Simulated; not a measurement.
B2H6OSi

```yaml
atoms:
  - { symbol: B, position_ang: [-0.7936, 1.6783, -1.4102] }
  - { symbol: O, position_ang: [-0.5741, 0.8583, -0.3495] }
  - { symbol: B, position_ang: [0.2953, -0.1850, -0.2764] }
  - { symbol: Si, position_ang: [0.4425, -1.2880, 1.4249] }
  - { symbol: H, position_ang: [-0.1975, 1.4997, -2.4372] }
  - { symbol: H, position_ang: [-1.5891, 2.5627, -1.2743] }
  - { symbol: H, position_ang: [0.9782, -0.4252, -1.2414] }
  - { symbol: H, position_ang: [0.3147, -2.7344, 1.1044] }
  - { symbol: H, position_ang: [-0.5821, -0.9335, 2.4377] }
  - { symbol: H, position_ang: [1.7889, -1.0841, 2.0250] }
```

All numbers below come from an electronic-structure code, RKS BHLYP/def2-SVP.

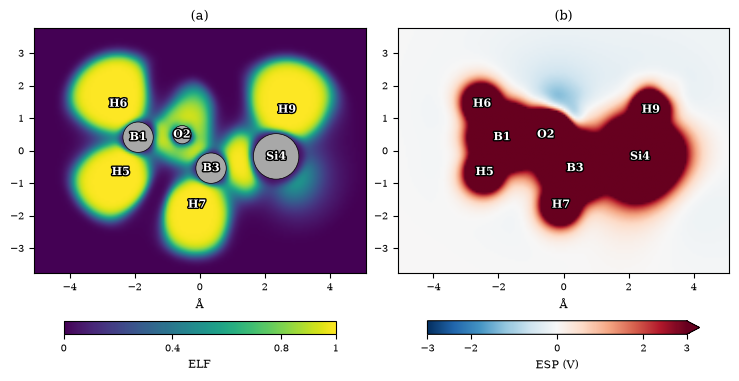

Figure 1. (a) ELF; (b) electrostatic potential on the plane of atoms B1, O2 and B3. Grey discs cover the atomic cores in the ELF map.

> Describe what can be read from this map.

Atoms in the plane: B, O, Si and H.
B–O (1.36 Å): the ELF peaks at about 0.90 between the atoms, as expected for a shared but strongly polarised pair.
Si–B (2.03 Å): the ELF peaks at about 1 between the atoms; a shared electron pair.
B–H (1.20 Å): the ELF climbs to about 1 towards the hydrogen, as it does in any bond to H: a covalent bond by its length.
Si–H (1.48 Å): the ELF climbs to about 1 towards the hydrogen.
The ELF also peaks beside O2, away from the bonds: lone-pair regions.
In this plane, outside the dense part of the molecule, the potential is most negative (−1.3 V) near O2.

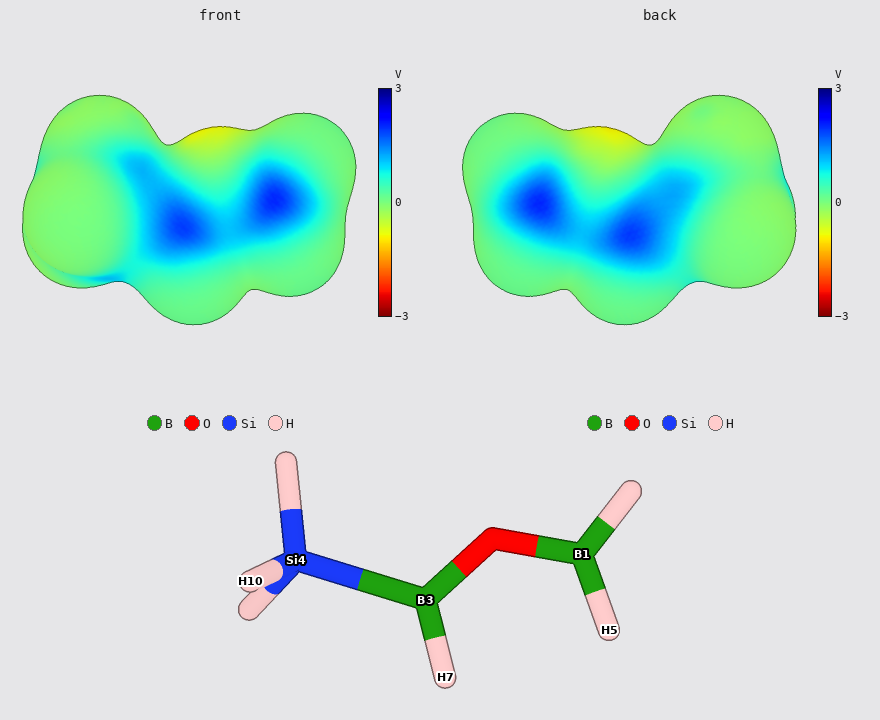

Figure 2. The molecular electrostatic potential painted on the density surface at 0.002 e/bohr³, seen from the front and from behind; red is negative and blue positive. The bare structure is drawn below in the same view.

> Where is the surface potential most negative and most positive?

The most negative region (about −0.9 V, or −21 kcal/mol for a unit charge) lies over O2, the most positive (about +2.0 V, or +46 kcal/mol for a unit charge) over B1 and B3.

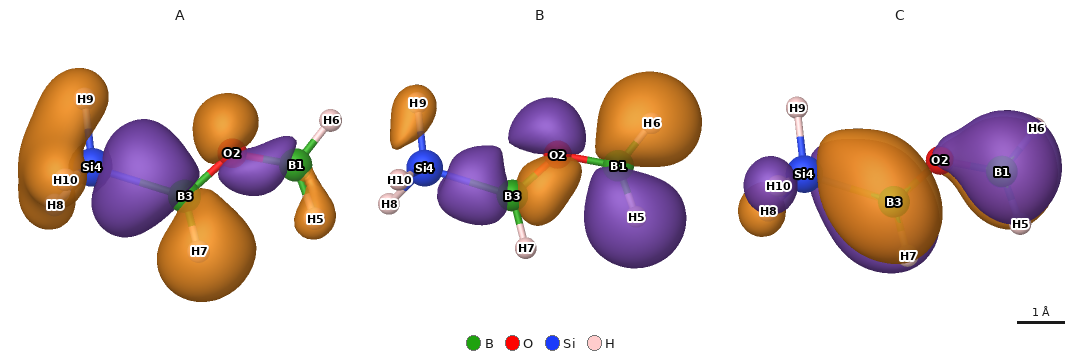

Figure 3. Three frontier orbitals at ±0.08 Å⁻³ᐟ² (orange and purple are the two phases), in no order.

> Which picture is the HOMO−1, the HOMO and the LUMO?

B is the HOMO−1 (−10.54 eV). By Hirshfeld shares it lies mainly on B1 (about 30 %), H6 (about 20 %), H5 (about 20 %), O2 (about 15 %) and B3 (about 5 %). A is the HOMO (−9.14 eV). It lies mainly on B3 (about 30 %), Si4 (about 30 %), O2 (about 15 %) and H7 (about 15 %). C is the LUMO (−0.81 eV). Its weight (Hirshfeld) is mainly on B3 (about 40 %), B1 (about 25 %), Si4 (about 15 %) and O2 (about 5 %).

> What is the HOMO–LUMO gap?

8.33 eV between the orbital energies.

Time and hardware: the BHLYP/def2-SVP relaxation behind this (10 atoms in its input) needed 57 s (wall time) on 2 threads of Arm Neoverse V1, with a peak memory of 0.17 GiB. Launch command: `dft run input.yaml --threads 2 --pin off --max-ram 3072MiB --backend cpu --events-out ev --progress --plain --runs-dir out`. The host was shared with other jobs. The program was a development build.
